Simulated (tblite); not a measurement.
# Frequency calculation of C$_{6}$H$_{14}$BFSi

System: C$_{6}$H$_{14}$BFSi.
Method: GFN2-xTB harmonic vibrations, gas phase (tblite 0.8.0).

It belongs to a series of runs on one base structure; here: H on C replaced by CH2SiH3.

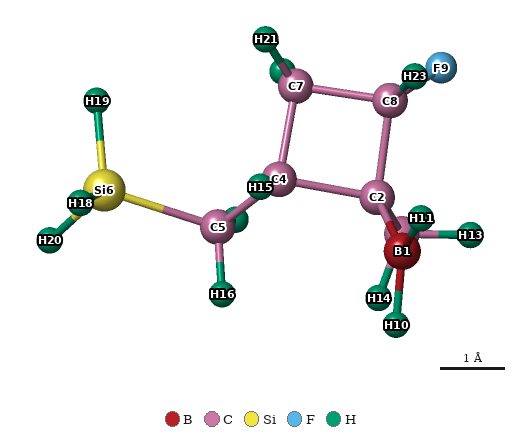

*The structure as given in the input (ball-and-stick view, seen on its broad side; atoms are numbered from 1 in the order of the input).*

Bond lengths as drawn: B–C 1.56 Å, B–H 1.17 Å, C–C 1.51 to 1.59 Å, C–F 1.38 Å, C–H 1.09 Å, C–Si 1.90 Å and H–Si 1.46 Å.

**Input**
```
{"job": {"kind": "ir", "xc": "GFN2-xTB", "basis": "xTB"}, "charge": 0, "multiplicity": 1}
B     -2.165165     0.825795     0.887013
C     -1.290045    -0.027877    -0.089061
C     -1.377441     0.345524    -1.566121
C      0.185417     0.021213     0.491861
C      1.220370     0.882850    -0.199798
Si     2.946932     0.700721     0.583941
C      0.282151    -1.500500     0.311606
C     -1.228549    -1.563610     0.098586
F     -1.627890    -2.316497    -0.981973
H     -2.258820     1.977201     0.711330
H     -2.635539     0.339463     1.840224
H     -0.682015    -0.235911    -2.167667
H     -2.382514     0.137498    -1.927874
H     -1.174802     1.403811    -1.706777
H      0.152324     0.281523     1.553991
H      0.907321     1.927353    -0.141889
H      1.269849     0.628165    -1.258728
H      2.876111     1.087510     1.994805
H      3.402819    -0.685991     0.479345
H      3.873029     1.580200    -0.130105
H      0.683722    -2.073726     1.144804
H      0.813704    -1.769706    -0.599452
H     -1.795721    -1.938021     0.954953
```

The first line tells a small driver script what to run in tblite; the rest is the geometry in Å.

Hardware: 1 CPU thread, shared host.

Run as:
```bash
OMP_NUM_THREADS=1 python <driver script> task.json out
```

**Log**
```
mode    cm-1     km/mol
  1      59.4      1.36
  2      64.1      0.27
  3     110.7      0.24
  4     126.5      0.50
  5     151.4      0.79
  6     208.2      2.00
  7     220.9      0.85
  8     236.6      3.64
  9     250.8      1.35
 10     285.8      3.35
 11     353.0      0.06
 12     413.7      5.29
 13     437.1     10.23
 14     503.0     23.06
 15     511.0     25.42
 16     540.5     45.89
 17     609.7      4.06
 18     757.4     14.46
 19     765.9     14.72
 20     773.1     69.05
 21     789.8    175.27
 22     794.3    409.83
 23     797.2     20.41
 24     798.9    207.17
 25     818.0    121.12
 26     883.3     26.78
 27     928.6      2.81
 28     949.3     31.28
 29     986.9      3.73
 30    1017.9     41.34
 31    1066.5     53.80
 32    1094.3     25.16
 33    1104.6     14.15
 34    1152.9     10.35
 35    1157.0     12.40
 36    1178.8      7.68
 37    1196.3      8.48
 38    1205.6     47.87
 39    1221.3     16.65
 40    1237.3     12.28
 41    1254.0      1.66
 42    1280.2     20.57
 43    1313.0     40.24
 44    1347.5      9.94
 45    1407.1      2.24
 46    1467.3      0.98
 47    1474.5      2.04
 48    1497.3      4.00
 49    1508.2      6.99
 50    2258.0    322.97
 51    2268.6    369.13
 52    2271.5    198.60
 53    2644.2    101.61
 54    2679.8    122.60
 55    2927.7     36.02
 56    2945.2     43.73
 57    2970.2     41.66
 58    2992.7     20.94
 59    3006.5     48.84
 60    3017.0     11.80
 61    3024.7     42.08
 62    3035.7     33.17
 63    3044.1     29.71
```

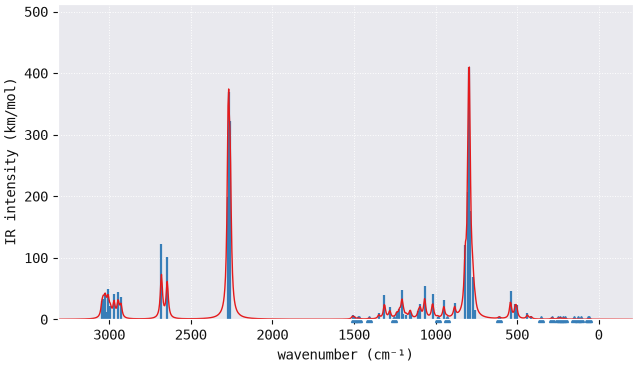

*Harmonic infrared spectrum, unscaled: sticks (degenerate modes added up, dark ones marked on the axis) with a Lorentzian envelope of 16 cm⁻¹ full width, scaled to the tallest stick.*

63 modes from 59 to 3044 cm⁻¹, none imaginary. The strongest line is at 794 cm⁻¹ (410 km/mol).

**Results in brief**

```csv
quantity,value
outcome,converged
total energy,−752.6785 eV
zero-point energy,113.4980 kcal/mol
wall time,1.9 s
peak memory,0.18 GiB
```

Hardware: one thread of Arm Neoverse N1. The machine was shared with other jobs.
